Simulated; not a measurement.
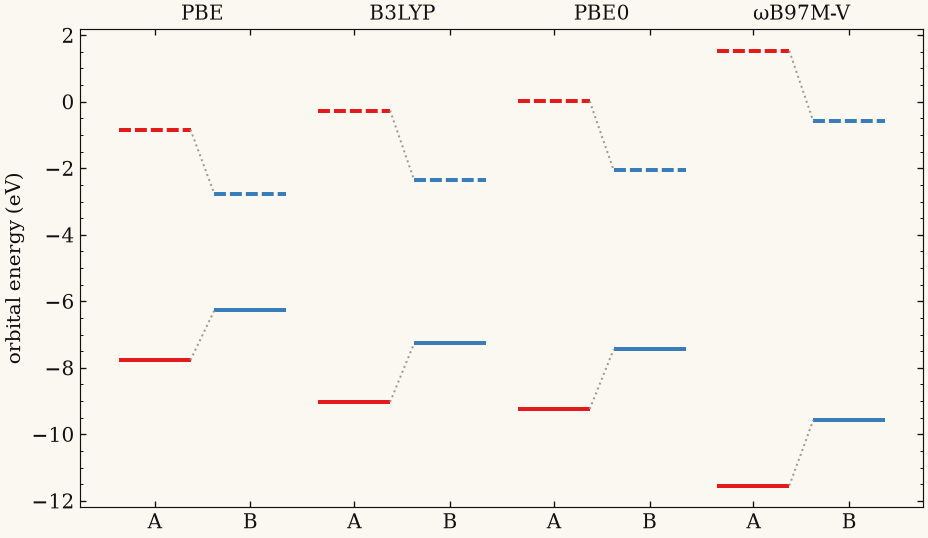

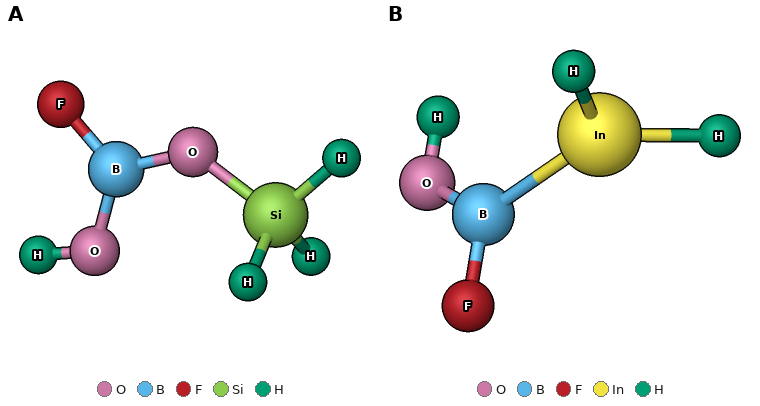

One change: A, BSiH₄O₂F (SMILES OB(F)O[SiH3]), becomes B, InBH₃OF (SMILES O[B](F)[InH2]). SiH₃O (bound through O) on B is replaced by InH₂. HOMO (solid) and LUMO (dashed) computed in def2-TZVPP at PBE0-D4/def2-TZVP geometries, both minima by their frequencies, gas phase. Empty levels above zero depend strongly on the basis.

> What does the change do to HOMO and LUMO?

PBE: the HOMO rises by 1.50 eV, the LUMO falls by 1.94 eV, and the separation goes from 6.93 to 3.49 eV. B3LYP: the HOMO rises by 1.76 eV, the LUMO falls by 2.09 eV, and the separation goes from 8.77 to 4.92 eV. PBE0: the HOMO rises by 1.79 eV, the LUMO falls by 2.08 eV, and the separation goes from 9.25 to 5.38 eV. ωB97M-V: the HOMO rises by 1.97 eV, the LUMO falls by 2.12 eV, and the separation goes from 13.07 to 8.98 eV.

> Do the functionals agree on the effect?

They agree on the direction for both levels; the HOMO shift lies between 1.50 and 1.97 eV and the LUMO shift between −2.12 and −1.94 eV, while the separations themselves differ by up to 6.1 eV between functionals.

Known limits of this run: core potentials past krypton; spin-orbit coupling is left out, and with In it can shift these values; one conformer of each flexible molecule.
